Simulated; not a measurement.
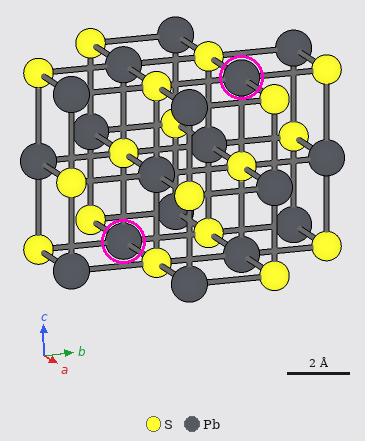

Perfect PbS. Style: ball-and-stick. Shown: the atoms within 6.0 Å of one point, slightly off an axis.

The calculation used DFT, PBEsol, PAW, plane waves. Set-up: plane-wave cutoff 420 eV; k-point mesh 1 × 1 × 1; mesh shifted by (0.25, 0.25, 0.25); collinear spin. Fermi-Dirac smearing of 0.01 eV. The axes drawn are those of the host's conventional cell.

Two lead atoms are replaced by yttrium, the two sites 7.2 Å apart at the ringed places, in charge state 0. The supercell has 64 sites, and the atoms are relaxed at the host's cell.

> Predict the relaxed surroundings of the defect.

One site: in the host the Pb atom has 6 S at 2.95 Å; the Y atom ends with 6 S at 2.77 to 2.78 Å. The other site: in the host the Pb atom has 6 S at 2.95 Å; the Y atom ends with 6 S at 2.76 to 2.79 Å. Of the host's atoms, a sulfur atom moves furthest from its site, by 0.21 Å. The cell ends without a net magnetic moment.

The relaxed defect, seen from the same direction:

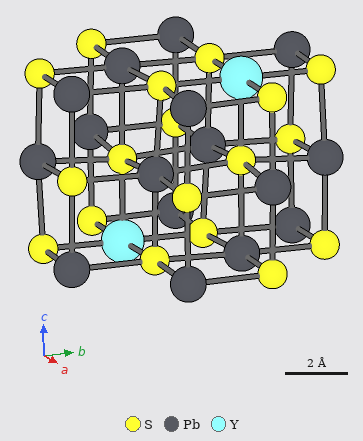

Timing: the PBEsol relaxation behind this (64 atoms in its input) took 12 s of wall time on one NVIDIA GB200 GPU, with 8 threads of Arm Neoverse V2. The machine was shared, so the time is rough. The program was a development build.
